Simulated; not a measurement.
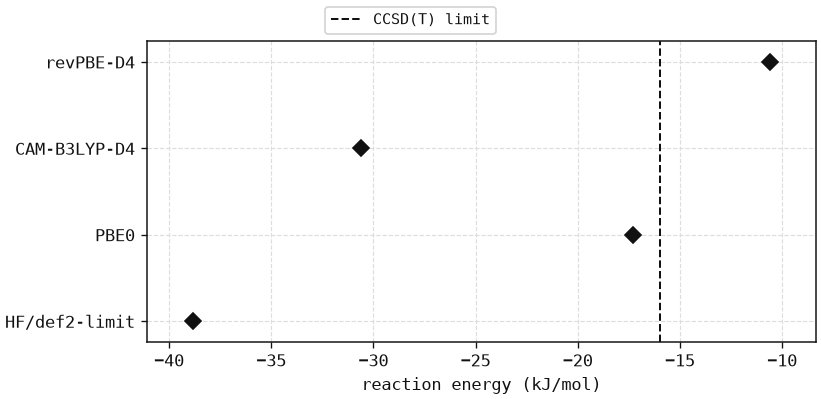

Electronic reaction energy of SiBr₃Cl (Cl[Si](Br)(Br)Br) + H₂O (O) → SiHOBr₂Cl (O[Si](Cl)(Br)Br) + HBr (Br) (SMILES in brackets) at several levels (functionals in def2-TZVPP unless a basis is named), isolated molecules at PBE0-D4 triple-zeta geometries, minima by their frequencies, no zero-point or thermal terms. The line is frozen-core CCSD(T) at the basis limit (MP2 extrapolated from triple and quadruple zeta, plus CCSD(T) less MP2 in a smaller set). No dispersion term is added to PBE0. The limit lies 8.8 kJ/mol from CCSD(T)/def2-TZVPP, so the line itself is uncertain by a part of that.

### What range do the values span, the line included?

From −38.8 kJ/mol (HF/def2-limit) to −10.6 kJ/mol (revPBE-D4).

### Which level comes closest to the line (CCSD(T) limit), and which misses most?

Closest PBE0 (−17.3 kJ/mol), against −16.0 kJ/mol; farthest HF/def2-limit (−38.8 kJ/mol).

Known limits of this run: no scalar relativity up to krypton; outer-core shells are correlated without core-valence functions, which makes the correlated values less sure.
